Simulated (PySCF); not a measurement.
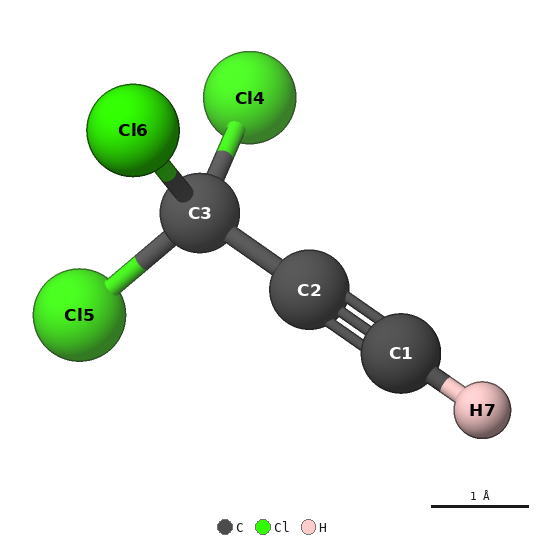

Atoms carry their numbers in the input. The geometry was computed by an optimisation with PBE0-D3(BJ)/def2-SVP. No frequency run is at hand to confirm it as a minimum.

Estimate the angles C2–C1–H7, C1–C2–C3, C2–C3–Cl4, Cl4–C3–Cl5.

```tsv
angle	degrees
C2–C1–H7	180.0
C1–C2–C3	179.8
C2–C3–Cl4	109.8
Cl4–C3–Cl5	109.1
```

The PBE0-D3(BJ)/def2-SVP geometry optimisation behind this (7 atoms in its input) took 10 s (wall time) on one thread (processor not recorded).
